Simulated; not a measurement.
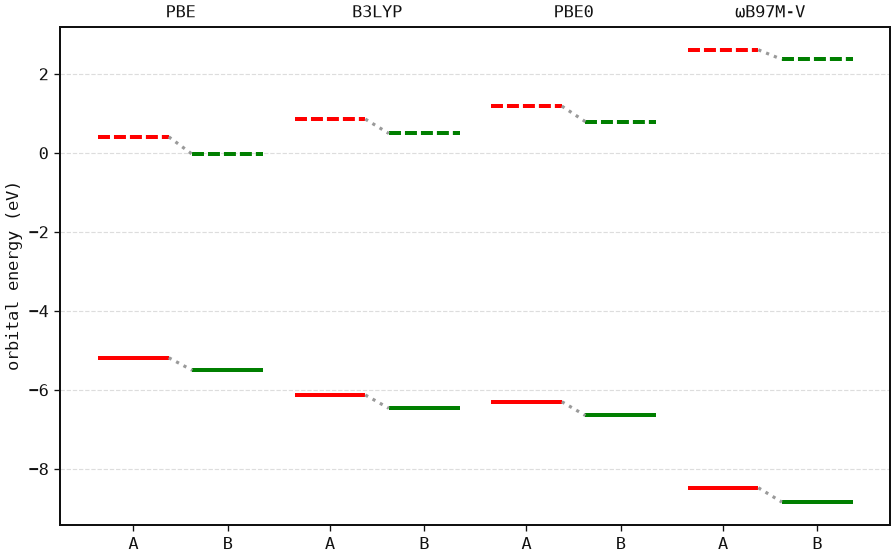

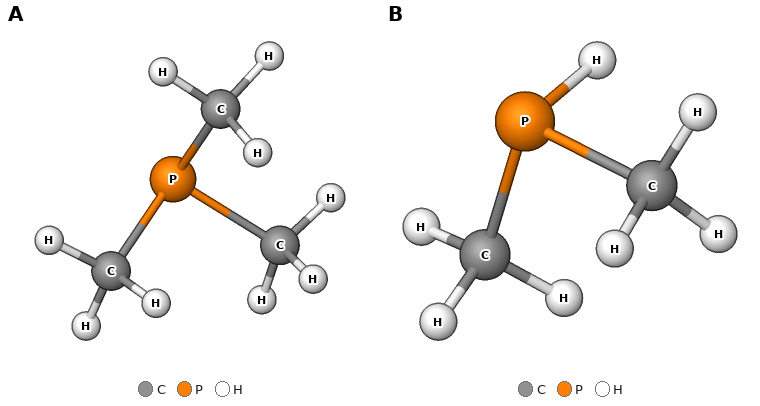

One change: A, C₃H₉P (SMILES CP(C)C), becomes B, C₂H₇P (SMILES CPC). CH₃ on P is replaced by H. HOMO (solid) and LUMO (dashed) computed in def2-TZVPP at PBE0-D4/def2-TZVP geometries, both minima by their frequencies, gas phase. Empty levels above zero depend strongly on the basis.

### What does the change do to HOMO and LUMO?

PBE: the HOMO falls by 0.32 eV, the LUMO falls by 0.44 eV, and the separation goes from 5.59 to 5.47 eV. B3LYP: the HOMO falls by 0.34 eV, the LUMO falls by 0.36 eV, and the separation goes from 6.99 to 6.96 eV. PBE0: the HOMO falls by 0.35 eV, the LUMO falls by 0.39 eV, and the separation goes from 7.49 to 7.44 eV. ωB97M-V: the HOMO falls by 0.36 eV, the LUMO falls by 0.24 eV, and the separation goes from 11.09 to 11.21 eV.

### Do the functionals agree on the effect?

They agree on the direction for both levels; the HOMO shift lies between −0.36 and −0.32 eV and the LUMO shift between −0.44 and −0.24 eV, while the separations themselves differ by up to 5.7 eV between functionals.
